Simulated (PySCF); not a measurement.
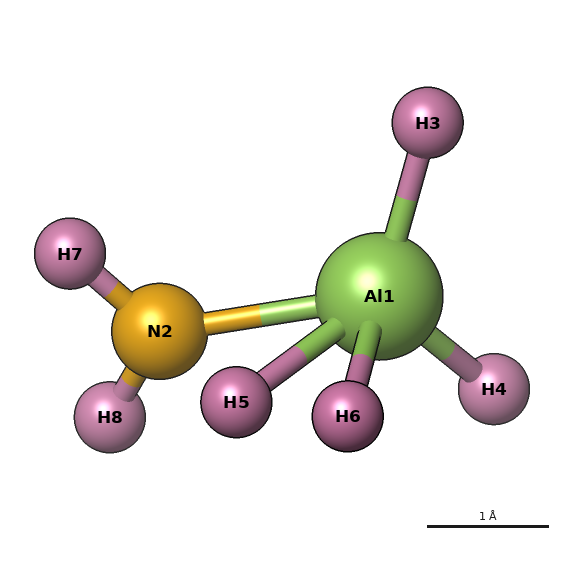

The picture comes from a calculation with PySCF.

Orthographic view with a scale bar. Geometry: start.

Reconstruct the coordinates (Å) as seen: x to the right, y up, z towards the viewer, origin at the mean of the atomic positions.

```xyz
8
AlH6N
Al   0.84   0.27  -0.10
N   -0.98  -0.02  -0.36
H    1.24   1.71   0.31
H    1.79  -0.50  -1.05
H   -0.35  -0.61   0.86
H    0.58  -0.73   1.42
H   -1.73   0.62  -0.12
H   -1.40  -0.74  -0.95
```

Timing: the PBE0-D4/def2-SVP run behind this (8 atoms in its input) took 38 s on 4 threads of Arm Neoverse V1. The host was shared with other jobs, which can slow a run.
